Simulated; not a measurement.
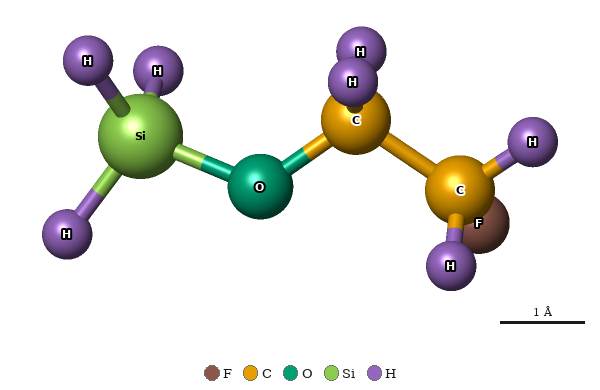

*The structure as given in the input (ball-and-stick view, seen at a tilt).*

Bond lengths as drawn: C–C 1.50 Å, C–F 1.38 Å, C–H 1.09 to 1.10 Å, C–O 1.41 Å, H–Si 1.48 to 1.49 Å and O–Si 1.64 Å.

Single-point calculation of C$_{2}$H$_{7}$FOSi

The run: single-point calculation of C$_{2}$H$_{7}$FOSi, multiplicity 3, SMILES FCCO[SiH3]. Method and program: UKS r2SCAN0-d3bjatm/cc-pVDZ.

The geometry comes from this level: PBE0-D4/def2-TZVP.

The input
```yaml
crystal:
  periodic: [true, true, true]
  atoms:
    - {symbol: F, position_ang: [-0.681462, 2.243774, 0.701327]}
    - {symbol: C, position_ang: [-0.675925, 1.059627, 1.409280]}
    - {symbol: C, position_ang: [-0.545207, -0.111696, 0.479408]}
    - {symbol: O, position_ang: [0.748289, -0.148646, -0.070302]}
    - {symbol: Si, position_ang: [1.100119, -0.869413, -1.505654]}
    - {symbol: H, position_ang: [0.165708, 1.086405, 2.107334]}
    - {symbol: H, position_ang: [-1.615669, 0.991044, 1.967090]}
    - {symbol: H, position_ang: [-1.310465, -0.029723, -0.304905]}
    - {symbol: H, position_ang: [-0.744368, -1.029369, 1.049914]}
    - {symbol: H, position_ang: [2.514336, -0.547128, -1.799135]}
    - {symbol: H, position_ang: [0.918525, -2.346101, -1.423935]}
    - {symbol: H, position_ang: [0.203118, -0.353975, -2.576321]}
basis:
  gaussian: {orbitals: cc-pVDZ}
magnetization: {spin_polarized: true, initial_magnetization: 2}
hamiltonian: {xc: {name: r2SCAN0}, dispersion: d3bjatm}
scf: {lower_state_search: off}
```

Launched with:
```bash
dft run in.yaml --threads 4 --pin off --events-out ev --progress --plain --max-ram 10444MiB
```

Output
```
Error: YAML parse error: error: line 2 column 3: crystal: missing field `lattice` (a structure is typed as `lattice` and `atoms`, a molecule's as `atoms` in Å alone, or read from a run's directory, `checkpoint`)
 --> <input>:2:3
  |
1 | crystal:
2 |   periodic: [true, true, true]
  |   ^ crystal: missing field `lattice` (a structure is typed as `lattice` and `atoms`, a molecule's as `atoms` in Å alone, or read from a run's directory, `checkpoint`)
3 |   atoms:
4 |     - {symbol: F, position_ang: [-0.681462, 2.243774, 0.701327]}
  |
```

Outcome

| quantity | value |
| --- | --- |
| outcome | refused by the program |
| hardware | 4 threads of Arm Neoverse V1, 23 GiB of memory available, shared host |

What went wrong

This input holds a deliberate fault: periodic. The program refused the input: “YAML parse error: error: line 2 column 3: crystal: missing field `lattice` (a structure is typed as `lattice` and `atoms`, a molecule's as `atoms` in Å alone, or read from a run's directory, `checkpoint`) --> <input>:2:3 | 1 | crystal: 2 | periodic: [true, true, true] | ^ crystal: missing field `lattice` (a structure …”

The run behind this (12 atoms in its input) lasted 0.05 s of wall time on 4 threads of Arm Neoverse V1. The machine was shared, and the program was a development build.
